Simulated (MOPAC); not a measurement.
# C4H10O2 (1,3-butanediol): MNDOD

What is the adiabatic ionisation energy of C4H10O2 (1,3-butanediol) at MNDOD? 

Program for the calculation: MOPAC 23.2.5.

11 further runs of the same task are left out: 2 that didn't finish, 9 set aside as unsound or not needed.

## 1. The system as given

C4H10O2: 16 atoms, total charge 0, spin state singlet. As SMILES, `CC(O)CCO`. All atoms were displaced at random from a relaxed shape. This is a higher conformer, about 17 kJ/mol above the lowest found by a separate search. The run starts from this shape.

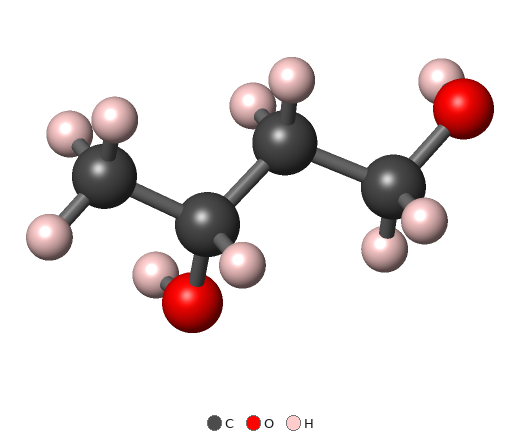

The structure, seen from a chosen angle (carbon dark grey, oxygen red, hydrogen pink).

## 2. A geometry optimisation at MNDOD

input.mop

```
MNDOD MULLIK GNORM=0.02 DISP PRECISE EF SINGLET CYCLES=300 THREADS=1 AUX(PRECISION=6)
1,3-butanediol

C     -0.433237 1    -0.581821 1     1.965352 1
C      0.101267 1    -0.725448 1     0.557748 1
O     -0.619080 1    -1.706964 1    -0.144399 1
C      0.096860 1     0.603374 1    -0.186428 1
C      0.746719 1     0.527501 1    -1.571745 1
O      0.748967 1     1.781090 1    -2.221252 1
H     -0.413498 1    -1.560613 1     2.493136 1
H      0.191202 1     0.120195 1     2.555888 1
H     -1.448234 1    -0.187307 1     1.966023 1
H      1.127331 1    -1.099049 1     0.571057 1
H     -1.537224 1    -1.502019 1    -0.119705 1
H      0.626188 1     1.369434 1     0.418276 1
H     -0.942525 1     0.946291 1    -0.272476 1
H      1.751781 1     0.218067 1    -1.481819 1
H      0.200303 1    -0.240276 1    -2.159369 1
H     -0.148424 1     2.046891 1    -2.406840 1
```

Run with:

```bash
$ mopac input.mop
```

input.out:

```text
MOPAC v23.2.5
MNDOD CALCULATION RESULTS
[...]
 *  GNORM      - EXIT WHEN GRADIENT NORM DROPS BELOW 0.020
[...]
           Empirical Formula: C4 H10 O2  =    16 atoms
      MOLECULAR POINT GROUP   :   C1
[...]
 CYCLE:     1 TIME:   0.008 TIME LEFT:  2.00D  GRAD.:   113.130 HEAT: -104.9951
[...]
 CYCLE:    66 TIME:   0.000 TIME LEFT:  2.00D  GRAD.:     0.013 HEAT: -111.8675
[...]
     SCF FIELD WAS ACHIEVED
[...]
                              SUM =       -111.86752 KCAL/MOL = FINAL HEAT OF FORMATION
          TOTAL ENERGY            =      -1299.05299 EV
          ELECTRONIC ENERGY       =      -4800.82559 EV
          CORE-CORE REPULSION     =       3501.77260 EV
          COSMO AREA              =        137.65 SQUARE ANGSTROMS
          COSMO VOLUME            =        126.52 CUBIC ANGSTROMS
          GRADIENT NORM           =          0.01317          =       0.00329 PER ATOM
          IONIZATION POTENTIAL    =         11.099992 EV
          HOMO LUMO ENERGIES (EV) =        -11.100  3.015
          NO. OF FILLED LEVELS    =         19
          MOLECULAR WEIGHT        =         90.1218         POINT GROUP:  C1
[...]
                             CARTESIAN COORDINATES
   1    C       -0.402206208    -0.583853903     2.029647144
   2    C        0.058685970    -0.750846332     0.555140677
   3    O       -0.637641890    -1.773314878    -0.104931878
   4    C        0.031033706     0.602988256    -0.226003109
   5    C        0.732362246     0.570362713    -1.613199692
   6    O        0.819842061     1.833704390    -2.204399475
   7    H       -0.371512499    -1.553289499     2.566977914
   8    H        0.270898256     0.113121069     2.567608157
   9    H       -1.434159509    -0.186360195     2.109300420
  10    H        1.128304336    -1.103185658     0.592021256
  11    H       -1.573097964    -1.626543050    -0.115297319
  12    H        0.531007346     1.371233837     0.406380251
  13    H       -1.022480801     0.942769427    -0.351770681
[...]
              NET ATOMIC CHARGES AND DIPOLE CONTRIBUTIONS
  ATOM NO.   TYPE          CHARGE      No. of ELECS.   s-Pop       p-Pop
    1          C           0.001819        3.9982     1.22847     2.76971
    2          C           0.107544        3.8925     1.22458     2.66788
    3          O          -0.320171        6.3202     1.82090     4.49927
    4          C          -0.069215        4.0692     1.23559     2.83363
    5          C           0.157565        3.8424     1.22141     2.62103
    6          O          -0.325631        6.3256     1.81960     4.50603
    7          H           0.008963        0.9910     0.99104
    8          H           0.004568        0.9954     0.99543
    9          H          -0.004618        1.0046     1.00462
   10          H           0.036208        0.9638     0.96379
   11          H           0.177347        0.8227     0.82265
   12          H           0.023148        0.9769     0.97685
[...]
 DIPOLE           X         Y         Z       TOTAL
 POINT-CHG.    -0.579     0.057     0.592     0.830
 HYBRID        -1.274     0.321     0.165     1.325
 SUM           -1.854     0.378     0.757     2.038
[...]
 * JOB ENDED NORMALLY *
[...]
```

Wall time 0.32 s (1 thread of Arm Neoverse N1, shared host).

The path in brief:

```
step  energy from the first frame kept (eV)  largest force (eV/Å)
   0                                 0.0000                2.6457
   3                                -0.1501                2.1163
   6                                -0.2699                0.4578
   9                                -0.2759                0.6455
  12                                -0.2899                0.1055
  15                                -0.2925                0.1201
  18                                -0.2937                0.0808
  21                                -0.2946                0.0440
  24                                -0.2953                0.0231
  27                                -0.2957                0.0356
  30                                -0.2960                0.0268
  33                                -0.2965                0.0234
  36                                -0.2969                0.0178
  39                                -0.2973                0.0201
  42                                -0.2977                0.0212
  45                                -0.2979                0.0065
  48                                -0.2980                0.0098
  51                                -0.2980                0.0062
  54                                -0.2980                0.0012
  57                                -0.2980                0.0007
  60                                -0.2980                0.0014
  63                                -0.2980                0.0015
  65                                -0.2980                0.0002
```

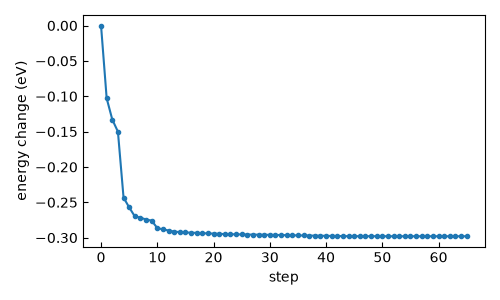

Energy along the run.

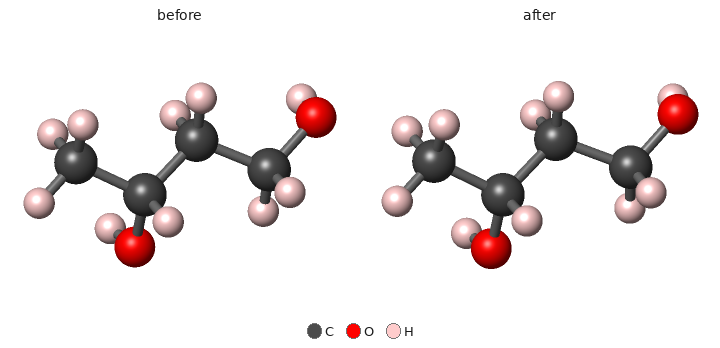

Before and after, at one scale.

After the run. Bond lengths: C1–C2 1.554 Å, C2–O3 1.402 Å, C2–C4 1.563 Å, C4–C5 1.555 Å, C5–O6 1.398 Å, C1–H7 1.109 Å, C1–H8 1.108 Å, C1–H9 1.109 Å, C2–H10 1.127 Å, O3–H11 0.947 Å, C4–H12 1.114 Å, C4–H13 1.114 Å, C5–H14 1.120 Å, C5–H15 1.122 Å, O6–H16 0.947 Å. Some angles: C1–C2–O3 112.2°, C1–C2–C4 112.1°, O3–C2–C4 112.8°, C2–C4–C5 114.8°, C4–C5–O6 112.7°, C1–C2–H10 106.5°, O3–C2–H10 105.0°, C4–C2–H10 107.7°, C2–C1–H7 111.0°, C2–C1–H8 110.4°.

## 3. The doublet cation: a geometry optimisation at MNDOD

calc.mop

```
mndod disp charge=1 gnorm=0.05 doublet cycles=300 aux(precision=9) threads=1
C4H10O2, MNDOD

C     -0.402206 +1    -0.583854 +1     2.029647 +1
C      0.058686 +1    -0.750846 +1     0.555141 +1
O     -0.637642 +1    -1.773315 +1    -0.104932 +1
C      0.031034 +1     0.602988 +1    -0.226003 +1
C      0.732362 +1     0.570363 +1    -1.613200 +1
O      0.819842 +1     1.833704 +1    -2.204399 +1
H     -0.371512 +1    -1.553289 +1     2.566978 +1
H      0.270898 +1     0.113121 +1     2.567608 +1
H     -1.434160 +1    -0.186360 +1     2.109300 +1
H      1.128304 +1    -1.103186 +1     0.592021 +1
H     -1.573098 +1    -1.626543 +1    -0.115297 +1
H      0.531007 +1     1.371234 +1     0.406380 +1
H     -1.022481 +1     0.942769 +1    -0.351771 +1
H      1.784311 +1     0.202165 +1    -1.498727 +1
H      0.207977 +1    -0.152366 +1    -2.292299 +1
H     -0.006104 +1     2.106862 +1    -2.577643 +1
```

Run with:

```bash
$ mopac calc.mop
```

calc.out:

```text
MOPAC v23.2.5
MNDOD CALCULATION RESULTS
[...]
 *  GNORM      - EXIT WHEN GRADIENT NORM DROPS BELOW 0.050
[...]
           Empirical Formula: C4 H10 O2  =    16 atoms
      MOLECULAR POINT GROUP   :   C1
[...]
 CYCLE:     1 TIME:   0.008 TIME LEFT:  2.00D  GRAD.:    85.066 HEAT:  133.6655
[...]
 CYCLE:   109 TIME:   0.008 TIME LEFT:  2.00D  GRAD.:     0.038 HEAT:  124.5103
[...]
     SCF FIELD WAS ACHIEVED
[...]
                              SUM =        124.51032 KCAL/MOL = FINAL HEAT OF FORMATION
          TOTAL ENERGY            =      -1288.80288 EV
          ELECTRONIC ENERGY       =      -4765.39572 EV
          CORE-CORE REPULSION     =       3476.59284 EV
          COSMO AREA              =        138.62 SQUARE ANGSTROMS
          COSMO VOLUME            =        127.39 CUBIC ANGSTROMS
          GRADIENT NORM           =          0.03799          =       0.00950 PER ATOM
          IONIZATION POTENTIAL    =         15.659104 EV
          ALPHA SOMO LUMO (EV)    =        -15.659 -4.851
          BETA  SOMO LUMO (EV)    =        -15.698 -8.688
          NO. OF ALPHA ELECTRONS  =         19
          NO. OF BETA  ELECTRONS  =         18
          MOLECULAR WEIGHT        =         90.1218         POINT GROUP:  C1
[...]
                             CARTESIAN COORDINATES
   1    C       -0.469660243    -0.603157173     2.065211526
   2    C        0.033386770    -0.741173035     0.590500706
   3    O       -0.753697135    -1.587890877    -0.192737017
   4    C        0.047027505     0.644636414    -0.075945560
   5    C        0.724262979     0.581133003    -1.764483059
   6    O        0.849684282     1.812665847    -2.238303558
   7    H       -0.419464960    -1.589066368     2.569176450
   8    H        0.177924546     0.096534967     2.628694526
   9    H       -1.513829314    -0.238533283     2.116718422
  10    H        1.092283076    -1.126317382     0.643659798
  11    H       -0.846723940    -2.456928812     0.174490197
  12    H        0.746161991     1.356609933     0.396101375
  13    H       -0.942341553     1.076741140    -0.309768839
[...]
              NET ATOMIC CHARGES AND DIPOLE CONTRIBUTIONS
  ATOM NO.   TYPE          CHARGE      No. of ELECS.   s-Pop       p-Pop
    1          C           0.000982        3.9990     1.23185     2.76716
    2          C           0.091982        3.9080     1.22517     2.68285
    3          O          -0.333177        6.3332     1.81530     4.51788
    4          C           0.116975        3.8830     1.29633     2.58670
    5          C           0.159510        3.8405     1.28333     2.55716
    6          O          -0.093661        6.0937     1.79206     4.30160
    7          H           0.042970        0.9570     0.95703
    8          H           0.027546        0.9725     0.97245
    9          H           0.034209        0.9658     0.96579
   10          H           0.034678        0.9653     0.96532
   11          H           0.227418        0.7726     0.77258
   12          H           0.082311        0.9177     0.91769
[...]
 DIPOLE           X         Y         Z       TOTAL
 POINT-CHG.     1.288     2.702    -2.693     4.027
 HYBRID        -0.332    -0.386    -0.007     0.509
 SUM            0.956     2.317    -2.700     3.684
[...]
                    (S**2)  =    0.764065
[...]
 * JOB ENDED NORMALLY *
[...]
```

Run time: 0.68 s. Hardware: 1 thread of Arm Neoverse N1, shared host.

The path in brief:

```
step  energy from the first frame kept (eV)  largest force (eV/Å)
   0                                 0.0000                2.0318
   5                                -0.2445                0.8003
  10                                -0.2858                0.5413
  15                                -0.3181                0.4992
  20                                -0.3377                0.2884
  25                                -0.3469                0.1041
  30                                -0.3578                0.3520
  35                                -0.3739                0.3461
  40                                -0.3887                0.1097
  45                                -0.3918                0.0321
  50                                -0.3938                0.0630
  55                                -0.3941                0.0385
  60                                -0.3952                0.0333
  65                                -0.3961                0.0152
  70                                -0.3964                0.0077
  75                                -0.3963                0.0484
  80                                -0.3965                0.0078
  85                                -0.3963                0.1311
  90                                -0.3967                0.0864
  95                                -0.3968                0.0458
 100                                -0.3970                0.0062
 105                                -0.3970                0.0011
 108                                -0.3970                0.0008
```

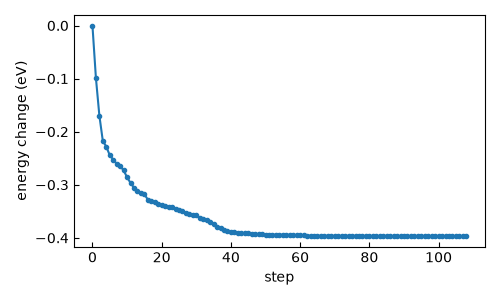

Energy along the run.

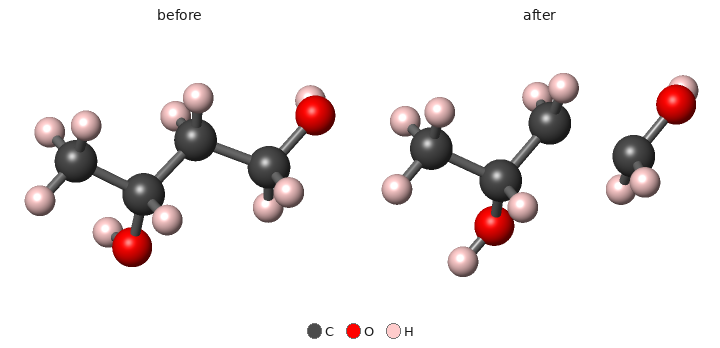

Before and after, at one scale.

After the run. Bond lengths: C1–C2 1.564 Å, C2–O3 1.396 Å, C2–C4 1.538 Å, C4–C5 1.820 Å, C5–O6 1.325 Å, C1–H7 1.108 Å, C1–H8 1.107 Å, C1–H9 1.107 Å, C2–H10 1.128 Å, O3–H11 0.948 Å, C4–H12 1.104 Å, C4–H13 1.105 Å, C5–H14 1.118 Å, C5–H15 1.114 Å, O6–H16 0.957 Å. Some angles: C1–C2–O3 113.6°, C1–C2–C4 109.4°, O3–C2–C4 108.0°, C2–C4–C5 112.0°, C4–C5–O6 109.5°, C1–C2–H10 106.7°, O3–C2–H10 110.4°, C4–C2–H10 108.7°, C2–C1–H7 109.6°, C2–C1–H8 110.3°.

## 4. Results

At MNDOD:

| quantity | value |
| --- | --- |
| run 1, MNDOD: total energy at the end | -47.73932 Eh |
| run 1, MNDOD: dipole moment | 2.04 D |
| run 1, MNDOD: HOMO energy | -11.10 eV |
| run 1, MNDOD: LUMO energy | 3.02 eV |
| run 1, MNDOD: HOMO–LUMO gap | 14.12 eV |
| run 1, MNDOD: heat of formation | -111.9 kcal/mol |
| doublet cation: total energy at the end | -47.36263 Eh |
| doublet cation: HOMO energy (over α and β) | -15.66 eV |
| doublet cation: LUMO energy (over α and β) | -8.69 eV |
| doublet cation: heat of formation | 124.5 kcal/mol |
| doublet cation: ⟨S²⟩ | 0.764 |
| adiabatic ionisation energy (to the doublet cation, no zero-point term) | 10.250 eV |

**Reading.** The adiabatic ionisation energy (to the doublet cation, no zero-point term) is 10.25 eV (236 kcal/mol). The optimisation (run 1, MNDOD) took 65 steps and changed the energy by -0.298 eV. Mulliken charges (run 1, MNDOD) run from -0.40 on O6 to +0.22 on H16. The optimisation (doublet cation) took 108 steps and changed the energy by -0.397 eV.
